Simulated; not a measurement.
**Rh3I: a trial structure relaxed**

Aim: relax Rh3I from this start, Cu3Au (L1_2) type (Pm-3m, No. 221), and see where it ends.

Computed with an electronic-structure code (DFT PBE, scalar-relativistic, plane waves, PAW, unless a step's input says otherwise).

## (1) The structure to begin with

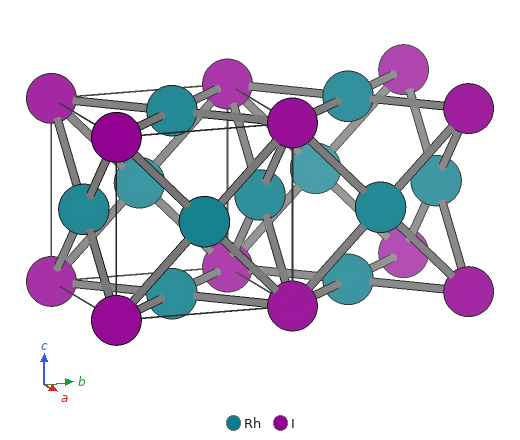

Start, viewed slightly off an axis; rhodium blue, iodine purple. 1×2×1 cells are drawn. Atoms on the faces are drawn again on the opposite ones.

Coordinates:

```cif
data_structure
_symmetry_space_group_name_H-M 'P 1'
_symmetry_Int_Tables_number 1
_cell_length_a 4.2938
_cell_length_b 4.2938
_cell_length_c 4.2938
_cell_angle_alpha 90.000
_cell_angle_beta 90.000
_cell_angle_gamma 90.000
_cell_volume 79.16
loop_
_atom_site_label
_atom_site_type_symbol
_atom_site_fract_x
_atom_site_fract_y
_atom_site_fract_z
_atom_site_occupancy
Rh1 Rh 0.00000 0.50000 0.50000 1
Rh2 Rh 0.50000 0.00000 0.50000 1
Rh3 Rh 0.50000 0.50000 0.00000 1
I1 I 0.00000 0.00000 0.00000 1
```

This is candidate A: Cu3Au (L1_2) type (Pm-3m, No. 221).

## (2) Quick check of gap, pressure and forces (candidate A)

The input, input.yaml:

```yaml
crystal:
  lattice:
    - [4.2938053397, 0.0, 0.0]
    - [0.0, 4.2938053397, 0.0]
    - [0.0, 0.0, 4.2938053397]
  atoms:
    - { symbol: Rh, position: [0.0, 0.5, 0.5], spin: 1.0 }
    - { symbol: Rh, position: [0.5, 0.0, 0.5], spin: 1.0 }
    - { symbol: Rh, position: [0.5, 0.5, 0.0], spin: 1.0 }
    - { symbol: I, position: [0.0, 0.0, 0.0] }
basis:
  ecutwfc: 420
kpoints:
  mp_grid: { grid: [4, 4, 4] }
hamiltonian:
  xc: pbe
scf:
  occupations: { method: gaussian, width: 0.1 }
  lower_state_search: "off"
output:
  forces: true
  stress: true
  eigenvalues: true
  populations: true
magnetization:
  spin_polarized: true
```

The run is started by

```sh
dft run input.yaml --threads 1 --pin off --max-ram 2560MiB --backend cpu --events-out ev --progress --plain --runs-dir out
```

Output (excerpt; [...] marks lines left out):

```text
[...]
SCF converged after 14 iterations
Magnetization: 1.9213 μB (34.9607 up, 33.0393 down)
Absolute magnetization: 1.9691 μB (∫|ρ↑−ρ↓|, with the PAW one-centre terms)
Spin contamination: 0.0108 ħ² per cell (⟨S²⟩ above its minimum at these occupations)
Per-site moments (μB) at R_I (Å): [(0.6122617141972843, 1.2524237850287119), (0.6122617141972841, 1.2524237850287119), (0.6122617141972847, 1.2524237850287119), (0.08994865369918134, 1.2524237850287119)]
Free energy (F): -26718.254230 eV
[...]
E sigma→0 (E₀):  -26718.235825 eV
Entropy (-TS):   -0.036809 eV (-9.202 meV/atom)
Fermi energy:    15.291606 eV
[...]
--- Forces (eV/Å), atoms counted from 1 ---
  atom   1  Rh     0.00000000     0.00000000    -0.00000000
  atom   2  Rh    -0.00000000    -0.00000000     0.00000000
  atom   3  Rh    -0.00000000     0.00000000    -0.00000000
  atom   4  I     -0.00000000     0.00000000    -0.00000000
[...]
--- Stress (GPa, compression-positive) ---
      -18.468020       0.000000       0.000000
        0.000000     -18.468020      -0.000000
        0.000000      -0.000000     -18.468020
  P = ⅓ Tr σ = -18.4680 GPa (-184.680 kbar)
--- Band table (eV; the first three rows and the last of 20) ---
[...]
--- Löwdin populations: 4 sites ---
  site symbol       q [e]    m [muB]
     0     Rh     17.0308     0.6070
     1     Rh     17.0308     0.6070
     2     Rh     17.0308     0.6070
     3      I     16.4704     0.1314
  spilling = 0.006427 (of n_electrons = 68.000000)
```

It took 7.1 s on 1 thread of Arm Neoverse V1, shared host; peak memory 0.35 GiB.

Site by site:

```tsv
atom	moment in the atom's sphere (μB)	Löwdin electrons
Rh1	0.61	17.03
Rh2	0.61	17.03
Rh3	0.61	17.03
I4	0.09	16.47
```

The Löwdin counts miss 0.44 of the 68 electrons, which the atomic orbitals do not span, so they are no charges.

The probe gives pressure -18.5 GPa, largest force 0.00 eV/Å, gap on this mesh none (metal). Stress or forces are large, so a loose relaxation on a coarse mesh comes first.

## (3) Rough relaxation on the coarse mesh (candidate A)

input.yaml: that of step 2 with these lines changed.

```diff
@@ -6,5 +6,5 @@
   atoms:
-    - { symbol: Rh, position: [0.0, 0.5, 0.5], spin: 1.0 }
-    - { symbol: Rh, position: [0.5, 0.0, 0.5], spin: 1.0 }
-    - { symbol: Rh, position: [0.5, 0.5, 0.0], spin: 1.0 }
+    - { symbol: Rh, position: [0.0, 0.5, 0.5], spin: 0.67 }
+    - { symbol: Rh, position: [0.5, 0.0, 0.5], spin: 0.67 }
+    - { symbol: Rh, position: [0.5, 0.5, 0.0], spin: 0.67 }
     - { symbol: I, position: [0.0, 0.0, 0.0] }
@@ -26 +26,6 @@
   spin_polarized: true
+relax:
+  adjacent_minimum: "off"
+  f_tol: 0.04
+  max_steps: 70
+  cell: { stress_tol: 0.4 }
```

The run is started by

```sh
dft run input.yaml --threads 1 --pin off --max-ram 2560MiB --backend cpu --events-out ev --progress --plain --runs-dir out
```

Output:

```text
Warning: RAYON_NUM_THREADS=1 ignored (pool sized by the plan → 1); use --threads N
Engine: dft, aarch64-unknown-linux-gnu
Pseudopotentials: kind: paw
Pseudopotential: Rh, paw, valence charge 17, recommended cutoff 420 eV (normal), Rh.paw
Pseudopotential: I, paw, valence charge 17, recommended cutoff 420 eV (normal), I.paw
Functional definition: PBE
  parameter kappa = 0.804
  parameter beta = 0.06672455060314922
  exchange = pbe_x(kappa = kappa, mu = beta*pi^2/3)
  correlation = pbe_c(beta = beta)
Crystal: 4 atoms, lattice volume = 79.164 Å³
Basis set: ecut = 420 eV, 1551 PW (Γ), exchange–correlation on 60×60×60 points (8 copies of the dense FFT grid, shifted against one another)
Bands: 43, of which v1, the nominal top of the filled ones, is band 34 counted from 1 (33 counted from 0)
Symmetry: 48 space group operations
Space group: Pm-3m (ITA 221), of the structure as read, at distance tolerance 4.3e-5 Å
Magnetic group: BNS 221.92 (UNI 1594), of the structure as read, at distance tolerance 4.3e-5 Å
k-points: 10 of 64
Non-local potential: Rh, projectors of the file, l = 0: 3, l = 1: 2, l = 2: 2, l = 3: 1
Non-local potential: I, projectors of the file, l = 0: 2, l = 1: 2, l = 2: 2, l = 3: 2
PAW form: soft (Blöchl's): semilocal exchange-correlation on the pseudo side does not see the compensation charge
PAW one-centre angular grid: Rh, 590 points (default); XC on 64 Gauss nodes
PAW one-centre angular grid: I, 590 points (default); XC on 64 Gauss nodes
Initial density: superposition of atomic densities (chi_scale 0.1, normalization cell)
Starting moments: Σ|m| = 2.01 μB on 3 of 4 sites
Initial wavefunctions: pseudopotential atomic-orbital guess
Functional: x = pbe(κ = 0.804, μ = 0.2195149727645171), c = pbe(β = 0.06672455060314922)
SCF iter   1: F=—  HF=-26719.026665 eV  |F-HF|=—  |Δ(HF+E_count)|=         —  Δρ=2.86e-2 (↑2.86e-2 ↓2.72e-2)  dr2=2.62e0  dr2_m=1.10e-1  M=1.653 μB ∫|m|=1.654 μB  β_m=0.30  ethr=3.10e-3  ⟨swp⟩=7.2  Hψ=3370  notcnv=0  defer=10
preconditioner: auto → Kerker (q_TF=auto, 2.660 Å⁻¹)  [metal: Δε(μ)=0.022 eV  Ē_g=7.102 eV  σ=0.100 eV  W_gap=0.12  n_scr=26 (ndim 8)  ℏωp=24.3 eV  f_vac=0.000  D(μ)=8.00/eV (n_scr^D=92)]
spin=Collinear: Kerker preconditioning applied to the charge; magnetization (m = ρ↑ − ρ↓) channel mixes plain (no charge-response kernel on spin).
SCF iter   2: F=—  HF=-26718.702638 eV  |F-HF|=—  |Δ(HF+E_count)|=   3.24e-1  Δρ=2.06e-2 (↑1.84e-2 ↓2.06e-2)  dr2=1.54e0  dr2_m=5.40e-2  M=1.682 μB ∫|m|=1.689 μB  β_m=0.30  ethr=3.10e-3  ⟨swp⟩=2.0  Hψ=1130  notcnv=0  defer=22
SCF iter   3: F=—  HF=-26718.289976 eV  |F-HF|=—  |Δ(HF+E_count)|=   4.13e-1  Δρ=9.67e-3 (↑5.45e-3 ↓9.67e-3)  dr2=2.32e-1  dr2_m=2.11e-2  M=1.784 μB ∫|m|=1.797 μB  β_m=0.30  ethr=2.26e-3  ⟨swp⟩=3.0  Hψ=1351  notcnv=0  defer=30
SCF iter   4: F=—  HF=-26718.245610 eV  |F-HF|=—  |Δ(HF+E_count)|=   4.44e-2  Δρ=4.90e-3 (↑4.90e-3 ↓3.96e-3)  dr2=1.50e-2  dr2_m=1.05e-2  M=1.835 μB ∫|m|=1.849 μB  β_m=1.00  ethr=3.41e-4  ⟨swp⟩=2.5  Hψ=1164  notcnv=0  defer=37
SCF iter   5: F=—  HF=-26718.252801 eV  |F-HF|=—  |Δ(HF+E_count)|=   7.19e-3  Δρ=2.41e-3 (↑2.41e-3 ↓1.87e-3)  dr2=9.16e-3  dr2_m=8.43e-4  M=1.872 μB ∫|m|=1.902 μB  β_m=1.00  ethr=2.20e-5  ⟨swp⟩=2.9  Hψ=1521  notcnv=0  defer=36
SCF iter   6: F=—  HF=-26718.253662 eV  |F-HF|=—  |Δ(HF+E_count)|=   8.61e-4  Δρ=1.11e-3 (↑6.65e-4 ↓1.11e-3)  dr2=8.72e-4  dr2_m=1.87e-4  M=1.892 μB ∫|m|=1.931 μB  β_m=1.00  ethr=1.35e-5  ⟨swp⟩=2.0  Hψ=1415  notcnv=0  defer=36
SCF iter   7: F=—  HF=-26718.253412 eV  |F-HF|=—  |Δ(HF+E_count)|=   2.50e-4  Δρ=5.42e-4 (↑5.42e-4 ↓5.10e-4)  dr2=2.86e-4  dr2_m=5.08e-5  M=1.902 μB ∫|m|=1.945 μB  β_m=1.00  ethr=1.28e-6  ⟨swp⟩=2.0  Hψ=1422  notcnv=0  defer=36
SCF iter   8: F=—  HF=-26718.253899 eV  |F-HF|=—  |Δ(HF+E_count)|=   4.87e-4  Δρ=1.90e-4 (↑1.90e-4 ↓1.46e-4)  dr2=2.83e-5  dr2_m=1.04e-5  M=1.907 μB ∫|m|=1.951 μB  β_m=0.30  ethr=4.21e-7  ⟨swp⟩=2.1  Hψ=1400  notcnv=0  defer=36
Mixer restart at iter 8: flushing history
spin-set hold released at iteration 8 (site moments contracting): the magnetisation degrees of freedom join the quasi-Newton model from the next iteration; the mixer history was flushed
SCF iter   9: F=—  HF=-26718.254033 eV  |F-HF|=—  |Δ(HF+E_count)|=   1.34e-4  Δρ=1.81e-4 (↑1.81e-4 ↓1.33e-4)  dr2=2.40e-5  dr2_m=1.29e-5  M=1.909 μB ∫|m|=1.954 μB  β_m=0.61  ethr=4.16e-8  ⟨swp⟩=2.0  Hψ=1331  notcnv=0  defer=36
SCF iter  10: F=—  HF=-26718.254223 eV  |F-HF|=—  |Δ(HF+E_count)|=   1.90e-4  Δρ=1.35e-4 (↑1.05e-4 ↓1.35e-4)  dr2=4.12e-6  dr2_m=9.44e-6  M=1.915 μB ∫|m|=1.961 μB  β_m=0.81  ethr=3.53e-8  ⟨swp⟩=2.0  Hψ=1503  notcnv=0  defer=36
SCF iter  11: F=—  HF=-26718.254229 eV  |F-HF|=—  |Δ(HF+E_count)|=   5.93e-6  Δρ=7.76e-5 (↑7.76e-5 ↓3.97e-5)  dr2=1.95e-6  dr2_m=2.23e-6  M=1.919 μB ∫|m|=1.965 μB  β_m=0.90  ethr=6.06e-9  ⟨swp⟩=2.1  Hψ=1342  notcnv=0  defer=36
SCF iter  12: F=—  HF=-26718.254230 eV  |F-HF|=—  |Δ(HF+E_count)|=   1.06e-6  Δρ=2.60e-5 (↑1.06e-5 ↓2.60e-5)  dr2=3.91e-7  dr2_m=2.13e-7  M=1.920 μB ∫|m|=1.968 μB  β_m=0.95  ethr=2.87e-9  ⟨swp⟩=2.0  Hψ=1305  notcnv=0  defer=36
iter 13 did not close the SCF: its close was put off for a magnetic moment that had not settled (scf_convergence_deferred on its scf_iter line)
SCF iter  13: F=-26718.254230 eV  HF=-26718.254230 eV  |F-HF|=7.87e-9  |Δ(HF+E_count)|=   6.84e-8  Δρ=4.71e-6 (↑4.23e-6 ↓4.71e-6)  dr2=1.57e-8  dr2_m=1.19e-8  M=1.921 μB ∫|m|=1.968 μB  β_m=0.98  ethr=1.47e-10  ⟨swp⟩=11.1  Hψ=3528  notcnv=0
SCF iter  14: F=-26718.254230 eV  HF=-26718.254230 eV  |F-HF|=5.86e-10  |Δ(HF+E_count)|=   5.79e-9  Δρ=7.66e-7 (↑7.66e-7 ↓6.06e-7)  dr2=1.09e-9  dr2_m=1.02e-10  M=1.921 μB ∫|m|=1.969 μB  ethr=2.31e-11  ⟨swp⟩=2.0  Hψ=2611  notcnv=0
SCF 1 converged in 14 iterations: F = -26718.254230 eV  dr2 = 1.09e-9
relax step   1: F+E_penalty+E_count = -26718.25422968 eV  Δ(F+E_penalty+E_count) = +0.000e0 eV  max|allowed force component| = 3.500e-28 eV/Å  Δτ_max = 0.0000 Å  P = -18.468 GPa  Ω = 79.164 Å³  (14 SCF iters, dr2 threshold 1.00e-7 eV, accepted)
[... 20 lines left out ...]
relax step   2: F+E_penalty+E_count = -26719.19332487 eV  Δ(F+E_penalty+E_count) = -9.391e-1 eV  max|allowed force component| = 1.982e-29 eV/Å  Δτ_max = 0.0000 Å  P = -6.419 GPa  Ω = 68.141 Å³  energy of the carried Pulay correction = +3.830e-3 eV  (10 SCF iters, dr2 threshold 4.00e-7 eV, accepted)
[... 16 lines left out ...]
relax step   3: F+E_penalty+E_count = -26719.23593795 eV  Δ(F+E_penalty+E_count) = -4.261e-2 eV  max|allowed force component| = 1.189e-28 eV/Å  Δτ_max = 0.0000 Å  P = +4.660 GPa  Ω = 63.447 Å³  energy of the carried Pulay correction = +5.643e-3 eV  (9 SCF iters, dr2 threshold 4.00e-7 eV, accepted)
[... 16 lines left out ...]
relax step   4: F+E_penalty+E_count = -26719.25843967 eV  Δ(F+E_penalty+E_count) = -2.250e-2 eV  max|allowed force component| = 2.183e-29 eV/Å  Δτ_max = 0.0000 Å  P = -0.555 GPa  Ω = 65.340 Å³  energy of the carried Pulay correction = +4.898e-3 eV  (9 SCF iters, dr2 threshold 4.00e-7 eV, accepted)
[... 16 lines left out ...]
relax step   5: F+E_penalty+E_count = -26719.25890940 eV  Δ(F+E_penalty+E_count) = -4.697e-4 eV  max|allowed force component| = 4.930e-30 eV/Å  Δτ_max = 0.0000 Å  P = +0.004 GPa  Ω = 65.118 Å³  energy of the carried Pulay correction = +4.984e-3 eV  (8 SCF iters, dr2 threshold 4.00e-7 eV, accepted)
[... 15 lines left out ...]
relax step   6: F+E_penalty+E_count = -26719.25294486 eV  Δ(F+E_penalty+E_count) = +5.965e-3 eV  max|allowed force component| = 3.366e-29 eV/Å  Δτ_max = 0.0000 Å  P = +0.010 GPa  Ω = 65.118 Å³  stress off target by 9.81e-3 GPa  SCF on the basis re-selected at this cell (its energy is not comparable with the rows above)  (8 SCF iters)
basis re-selected at this cell: Δ(F+E_penalty+E_count) = +5.965e-3 eV, ΔP = +0.006 GPa vs the last step (what re-selecting the basis moved, of the pressure what is left beyond the Pulay correction that the steps carried, after the strain that the cell walked since its last selection, with what the two solves' SCF thresholds leave and, on support functions, any second-order correction that the steps lacked; it is no measure of the basis error at this ecutwfc). The dense FFT grid was sized anew with the basis: this SCF ran on 27×27×27 points, the steps before it on 30×30×30, so part of this shift can come from that change (see relax.cell in the input reference). This SCF's stress stands 9.81e-3 GPa from its target on what of the cell is left free (relax.cell.stress_tol is 4.00e-1 GPa) and its largest allowed force component is 3.37e-29 eV/Å (relax.f_tol is 4.00e-2 eV/Å): within both
SCF converged after 8 iterations
Magnetization: 0.6926 μB (34.3463 up, 33.6537 down)
Absolute magnetization: 0.7044 μB (∫|ρ↑−ρ↓|, with the PAW one-centre terms)
Spin contamination: 0.0016 ħ² per cell (⟨S²⟩ above its minimum at these occupations)
Per-site moments (μB) at R_I (Å): [(0.21368858377276678, 1.1734813235885202), (0.2136885837727663, 1.1734813235885202), (0.21368858377276664, 1.1734813235885202), (0.04300076330297848, 1.1734813235885202)]
Free energy (F): -26719.252945 eV
Harris-Foulkes:  -26719.252945 eV  (|F-HF|=8.73e-11)
Internal energy: -26719.215011 eV  (E = F + TS)
E sigma→0 (E₀):  -26719.233978 eV
Entropy (-TS):   -0.037933 eV (-9.483 meV/atom)
Fermi energy:    19.966172 eV
--- Per-component energies (eV) ---
  E_band       = -553.446780
  E_kinetic    = 1918.208204
  E_local      = -6264.782691  (includes V_loc(G=0)·N_el)
  E_nonlocal   = 981.533622
  E_hartree    = 2505.812267
  E_xc         = -794.262597
  E_vxc        = -965.070056  (∫ρ·V_xc dr)
  E_paw        = -15580.697081  (= ΣΔE_a)
  E_vpaw       = -1234.962780  (= ΣTr[D̂ρ^β])
  E_aug_tail   = 0.002781  (compensation charges beyond the density's cutoff)
  E_ewald      = -9485.029515
  E_smearing   = -0.037933  (= −TS)
  E_closure    = 0.000000  (closes the sum)
  Σ components = -26719.252945   (vs F -26719.252945, Δ=0.00e0)
--- Forces (eV/Å), atoms counted from 1 ---
  atom   1  Rh    -0.00000000    -0.00000000    -0.00000000
  atom   2  Rh     0.00000000    -0.00000000    -0.00000000
  atom   3  Rh    -0.00000000    -0.00000000    -0.00000000
  atom   4  I      0.00000000     0.00000000    -0.00000000
  max |Σ_I F_I| component: 5.05e-29 eV/Å
--- Stress (GPa, compression-positive) ---
        0.009808       0.000000       0.000000
        0.000000       0.009808      -0.000000
        0.000000      -0.000000       0.009808
  P = ⅓ Tr σ = 0.0098 GPa (0.098 kbar)
--- Band table (eV; the first three rows and the last of 20) ---
  k-point 0 ↑: bands = ["-58.3750", "-58.3200", "-58.3200", "-27.9695", "-27.9695", "-27.9641", "-27.9641", "-27.9641", "-26.4248", "-26.4248", "-26.4248", "-26.2680", "-26.2680", "-26.2680", "-26.1342", "-26.1342", "-26.1342", "3.6751", "14.4267", "15.0328", "15.0328", "15.0328", "15.1465", "15.1465", "15.4444", "15.4444", "15.4444", "18.0354", "18.0354", "18.0354", "19.0617", "19.4282", "19.4282", "20.0847", "20.4998", "20.4998", "20.4998", "26.4798", "26.4798", "26.4798", "26.5634", "26.5634", "30.0547"]
[... 3 lines left out ...]
--- Relaxed structure (5 steps of the walk, 5 accepted, 1 SCFs on fresh bases) ---
  F+E_penalty+E_count = -26719.25294486 eV   max|allowed force component| = 3.366e-29 eV/Å   (the final SCF, on the basis selected at the relaxed cell)
  cell:  # Å, volume = 65.1181 Å³
    - [4.023159280025251, -3.603093937624453e-33, -6.259272319258516e-34]
    - [-3.603093937624453e-33, 4.023159280025251, 0.0]
    - [-6.259272319258516e-34, 0.0, 4.023159280025251]
  atoms:
    - { symbol: Rh, position: [1.0914396812568701e-33, 0.5, 0.5] }
    - { symbol: Rh, position: [0.5, -3.13975798717717e-34, 0.5] }
    - { symbol: Rh, position: [0.5, 0.5, 2.3921965616586435e-34] }
    - { symbol: I, position: [-1.0615372242353898e-33, 2.840733416970157e-34, -2.3921965616587286e-34] }
--- Löwdin populations: 4 sites ---
  site symbol       q [e]    m [muB]
     0     Rh     17.0707     0.2119
     1     Rh     17.0707     0.2119
     2     Rh     17.0707     0.2119
     3      I     16.2509     0.0672
  spilling = 0.007899 (of n_electrons = 68.000000)
```

It took 37 s on 1 thread of Arm Neoverse V1, shared host; peak memory 0.36 GiB.

Relaxation path:

| step | energy from step 1 (eV/cell) | largest force component (eV/Å) | pressure (GPa) | volume (Å³) |
| --- | --- | --- | --- | --- |
| 1 | 0.0000 | 0.0000 | -18.47 | 79.16 |
| 2 | -0.9391 | 0.0000 | -6.42 | 68.14 |
| 3 | -0.9817 | 0.0000 | 4.66 | 63.45 |
| 4 | -1.0042 | 0.0000 | -0.56 | 65.34 |
| 5 | -1.0047 | 0.0000 | 0.00 | 65.12 |
| 6 | -0.9987 | 0.0000 | 0.01 | 65.12 |

Step 1 is the start. Step 6 repeats the geometry before it on a plane-wave basis chosen anew for that cell, so its energy need not be comparable with the rows above.

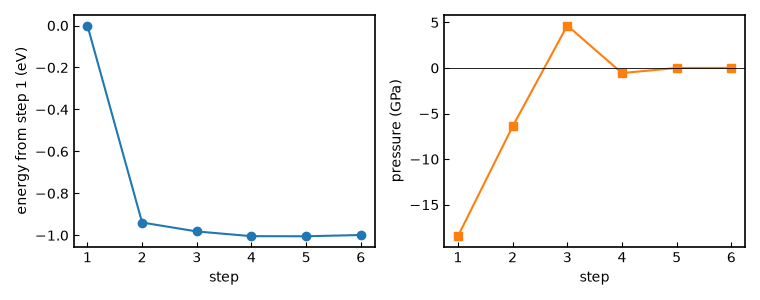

Energy and pressure along the relaxation.

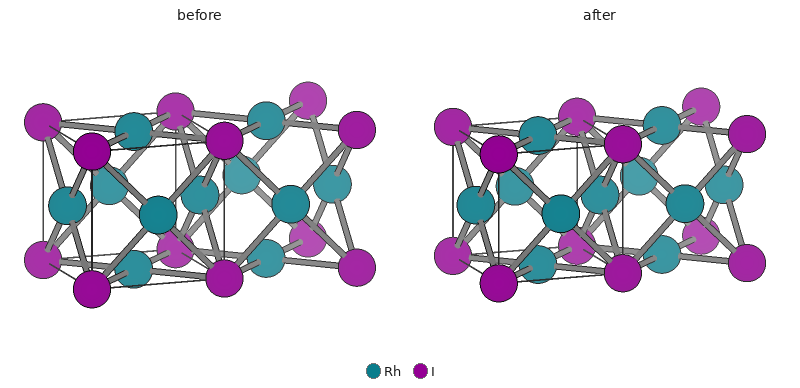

Before and after, at one scale.

|  | before | after | change |
| --- | --- | --- | --- |
| a (Å) | 4.294 | 4.023 | -6.3 % |
| b (Å) | 4.294 | 4.023 | -6.3 % |
| c (Å) | 4.294 | 4.023 | -6.3 % |
| volume (Å³/atom) | 19.79 | 16.28 | -17.7 % |
| shortest distance (Å) | 3.036 | 2.845 | -6.3 % |
| space group (0.01 Å) | Pm-3m | Pm-3m | same |

Forces and stress were held to the start's 48 operations: a distortion of lower symmetry was not tested.

Per atom:

```tsv
atom	moment in the atom's sphere (μB)	Löwdin electrons
Rh1	0.21	17.07
Rh2	0.21	17.07
Rh3	0.21	17.07
I4	0.04	16.25
```

The Löwdin counts miss 0.54 of the 68 electrons, which the atomic orbitals do not span, so they are no charges.

[end of part 1 of 2]
